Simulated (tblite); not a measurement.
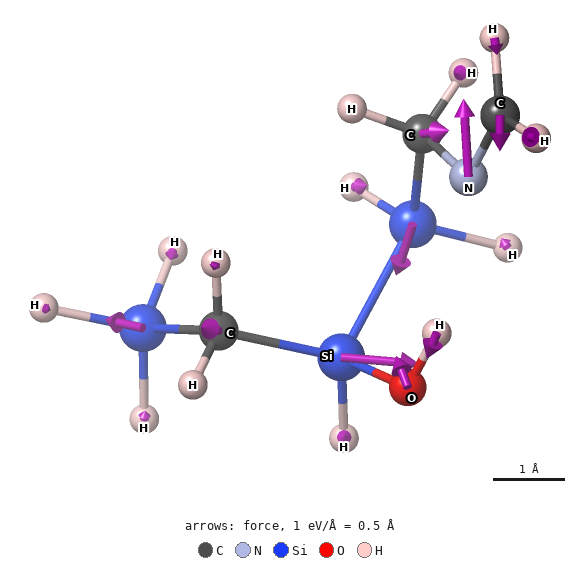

Starting geometry of C$_{3}$H$_{13}$NOSi$_{3}$ with the computed forces as purple arrows. Style: ball-and-stick. Shown from a free direction.

These are results of GFN2-xTB geometry optimisation, gas phase in tblite 0.8.0, not measurements. 

> What follows when this structure is relaxed?

It isn't relaxed: the largest force vector, on a Si atom, is 2.24 eV/Å. The final displacements have little in common with the starting forces (cosine between the two patterns 0.10). An H atom moves most after the best rigid fit: 2.19 Å. Largest moves by element: H 2.19 Å, O 1.62 Å, C 1.26 Å, Si 0.78 Å, N 0.23 Å. Near-neighbour distances that change, for instance: C–N 1.494 → 1.418 Å, C–Si 1.865 → 1.940 Å, O–Si 1.683 → 1.626 Å, C–Si 1.849 → 1.902 Å. Bond angles that change, for instance: Si–Si–H 110.4° → 120.2°, C–N–C 112.9° → 121.4°, Si–C–Si 108.5° → 115.5°. Among other motions, groups turn about O–Si by about 55°, C–N by about 55°, Si–Si by about 50°. After 274 geometry steps the energy has fallen by 14.0 kcal/mol. Cost: 2.9 s on 1 thread of Arm Neoverse V1 (shared host).
